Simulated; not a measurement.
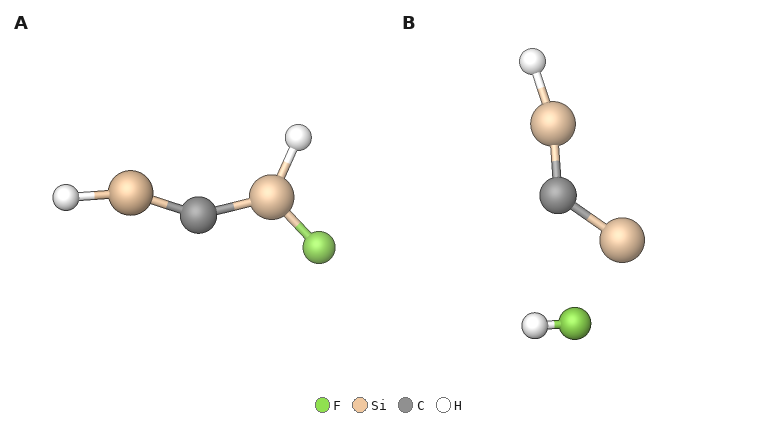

2 stationary structures of one formula. Charge +1, singlet. Geometries: PBE0-D4/def2-TZVP. Electronic energies: RHF-CCSD(T) (frozen core)/def2-TZVPP, without zero-point energy. No frequency run is at hand to confirm each as a minimum.

### Which structure is the most stable?

A is lowest (Cs); B lies 37.8 kcal/mol above it (Cs).

Give E(B) − E(A) in kcal/mol at these levels too: RHF-CCSD(T) (frozen core)/def2-TZVPP; PBE0-D4/def2-TZVPP; PBE0-D4/def2-TZVP; B3LYP-D4/def2-TZVPP; PBE-D4/def2-TZVPP; ωB97M-V/def2-TZVPP; r2SCAN-D4/def2-TZVPP.

```json
{"level": "RHF-CCSD(T) (frozen core)/def2-TZVPP", "E(B) − E(A) (kcal/mol)": "+37.8"}
{"level": "PBE0-D4/def2-TZVPP", "E(B) − E(A) (kcal/mol)": "+38.1"}
{"level": "PBE0-D4/def2-TZVP", "E(B) − E(A) (kcal/mol)": "+39.1"}
{"level": "B3LYP-D4/def2-TZVPP", "E(B) − E(A) (kcal/mol)": "+37.8"}
{"level": "PBE-D4/def2-TZVPP", "E(B) − E(A) (kcal/mol)": "+35.0"}
{"level": "ωB97M-V/def2-TZVPP", "E(B) − E(A) (kcal/mol)": "+36.0"}
{"level": "r2SCAN-D4/def2-TZVPP", "E(B) − E(A) (kcal/mol)": "+42.3"}
```

Cost: 14 timed runs behind this (inputs of 6 atoms) took 1.8 to 40 s of wall time each (median 3.2 s), on 2 threads of Intel Xeon Platinum 8259CL. Of these: PBE-D4/def2-TZVPP (2 runs), 1.8 to 2 s each; PBE0-D4/def2-TZVP (2 runs), 30 to 40 s each. This isn't a like-for-like benchmark. The hosts were shared, and the program was a development build.
